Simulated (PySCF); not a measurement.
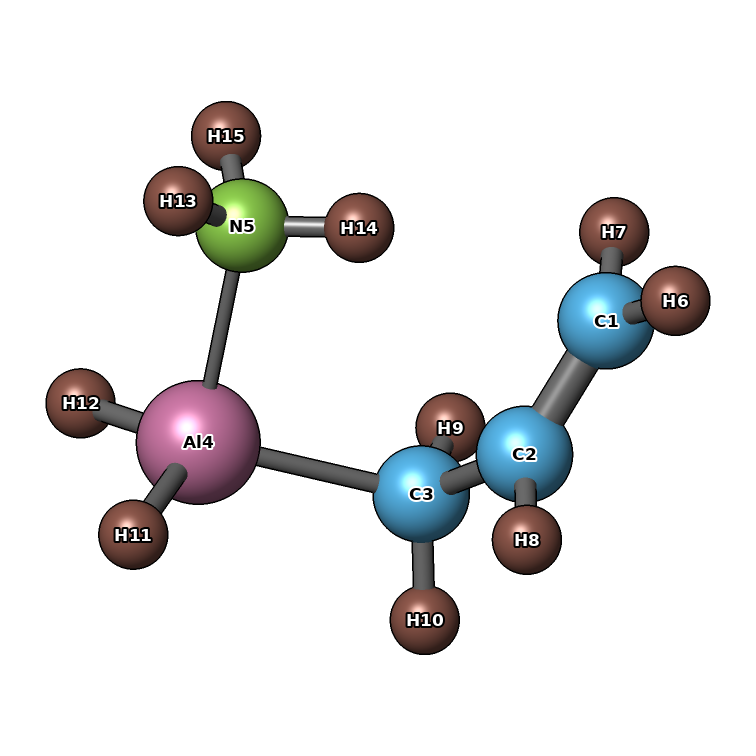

The thickness of each stick grows with its Mayer bond order. The geometry was computed by an optimisation with PBE0-D3(BJ)/def2-SVP. No frequency run is at hand to confirm it as a minimum. Level of theory: PBE0/def2-TZVP (PySCF 2.14.0).

Which bond has the lowest Mayer bond order?

Answer. Al4–N5, 0.53, at 2.049 Å.

List the Mayer bond orders of C1–C2, C1–H6, C1–H7, C2–C3, C2–H8, C3–Al4, C3–H9, C3–H10, Al4–N5, Al4–H11, Al4–H12, N5–H13, N5–H14, N5–H15.

```csv
bond,Mayer order,length (Å)
C1–C2,1.81,1.349
C1–H6,0.96,1.093
C1–H7,0.96,1.097
C2–C3,1.07,1.471
C2–H8,0.95,1.100
C3–Al4,0.81,2.024
C3–H9,0.94,1.103
C3–H10,0.93,1.102
Al4–N5,0.53,2.049
Al4–H11,0.96,1.606
Al4–H12,0.95,1.605
N5–H13,0.91,1.020
N5–H14,0.87,1.035
N5–H15,0.91,1.020
```

Run time: the PBE0/def2-TZVP NMR shielding run behind this (15 atoms in its input) took 26 s on one thread of Arm Neoverse V1, with a peak memory of 0.97 GiB. The host was shared, so the time is rough.
